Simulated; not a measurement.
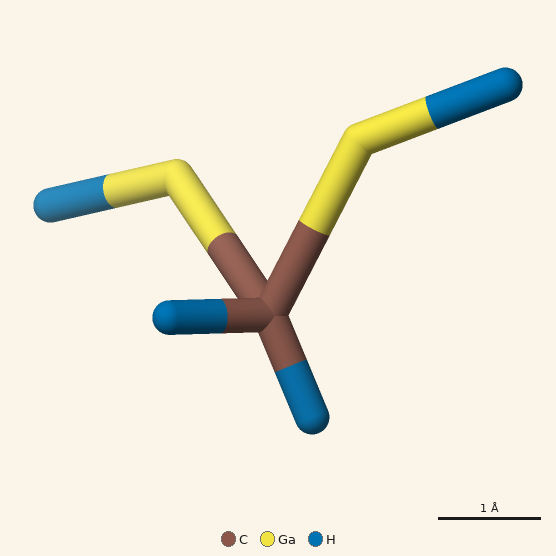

The picture shows the input geometry.

Input:

```yaml
crystal:
  periodic: [false, false, false]
  atoms:
    - {symbol: C, position_ang: [-0.547072, -0.178495, -0.599455]}
    - {symbol: Ga, position_ang: [0.289704, 1.151343, 0.762914]}
    - {symbol: Ga, position_ang: [0.873764, -1.119445, 0.333302]}
    - {symbol: H, position_ang: [-0.852647, -0.240448, -1.644076]}
    - {symbol: H, position_ang: [-1.461779, -0.103847, 0.023969]}
    - {symbol: H, position_ang: [-0.201217, 2.618781, 1.052463]}
    - {symbol: H, position_ang: [1.960548, -2.195889, 0.025284]}
basis:
  gaussian: {orbitals: "6-31G*"}
hamiltonian: {xc: {name: PBE}, dispersion: d4}
md: {timestep: 1 fs, n_steps: 30, ensemble: nvt_nose_hoover, temperature: 1000, initial_velocities: maxwell_boltzmann, seed: 699}
```

It was started with:

```sh
dft run in.yaml --threads 2 --pin off --events-out ev --progress --plain --max-ram 4352MiB
```

Result (its end):

```
mean field -105823.38379641 eV, -3888.9376248522 hartree, gradient 2.5e-5 eV, S^2 0.000000; 1 other end points of the search recorded, 0 dependent functions left out
the calculation of the forces begins
reference -105823.38385222 eV, -3888.9376269034 hartree; 36, 36 occupied and 57, 57 virtual orbitals, 1127 factors
md step    30: t =    30.00 fs  T =   365.5 K  F+E_penalty+E_count = -105823.52842281 eV  E_kin = 0.236248 eV  conserved = -105823.30304725 eV  (30 SCF iters, 3 dispersion substeps)
Total energy: -105823.52847862 eV, -3888.9429418255 hartree
Atom 0 at    -0.558675    -0.196170    -0.650625 Å, force    -1.130617     0.021997    -0.558572 eV/Å
Atom 1 at     0.255874     1.255715     0.785270 Å, force     0.029586    -0.026769    -0.179821 eV/Å
Atom 2 at     0.901245    -1.223906     0.327362 Å, force    -0.164806     0.669476    -0.485623 eV/Å
Atom 3 at    -0.883293    -0.182850    -1.790686 Å, force     0.567206     0.048926     1.906262 eV/Å
Atom 4 at    -1.520209    -0.387217    -0.012177 Å, force     1.063728     0.368094    -0.614198 eV/Å
Atom 5 at     0.363922     2.981464     1.124398 Å, force    -0.195896    -1.159027    -0.343890 eV/Å
Atom 6 at     2.061886    -2.116036    -0.389629 Å, force    -0.169202     0.077304     0.275842 eV/Å
Dipole moment:    -0.140693     0.008674    -0.013550 e Å
```

The calculation finished and met its thresholds.

Time and hardware: the run behind this (7 atoms in its input) took 43 s of wall time on 2 threads of Arm Neoverse V2. The host was shared, and the program was a development build.
